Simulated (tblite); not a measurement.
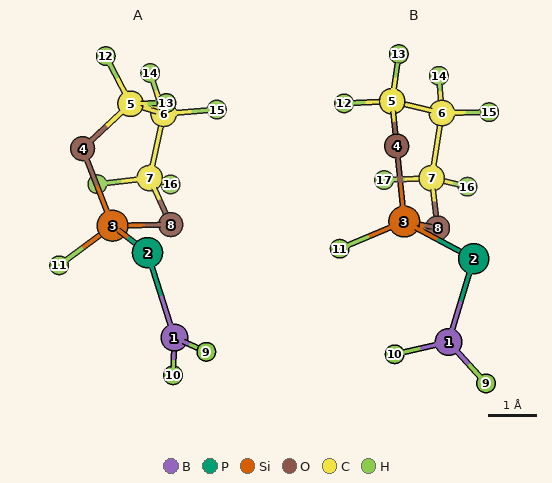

Two geometries of C$_{3}$H$_{9}$BO$_{2}$PSi (multiplicity 2), drawn at one scale. One is the start of a relaxation, the other its converged end. The picture is a ball-and-stick view, seen from a free direction.

These are results of GFN2-xTB geometry optimisation, gas phase in tblite 0.8.0, not measurements. 

**Which geometry has the lower energy?**

Structure B is the relaxed one. The energy falls by 115.6 kJ/mol in 141 geometry steps. The largest moves after the best rigid fit, 1.47 Å, are those of H10 and H13. Largest moves by element: H 1.47 Å, P 1.07 Å, O 1.01 Å, Si 0.45 Å, C 0.34 Å, B 0.27 Å. Among the contacts that change: Si3–O4 1.732 → 1.630 Å, P2–Si3 2.117 → 2.208 Å, B1–P2 1.871 → 1.822 Å, C6–H15 1.123 → 1.091 Å. Bond angles that change, for instance: B1–P2–Si3 115.4° → 99.4°, Si3–O8–C7 104.7° → 119.8°, Si3–O4–C5 111.2° → 119.4°. Groups turn about O4–C5 by about 100°, C5–C6 by about 70°, Si3–O4 by about 55°. The run took 2.1 s on 1 thread of Intel(R) Xeon(R) Processor @ 2.70GHz, with other jobs on the host.
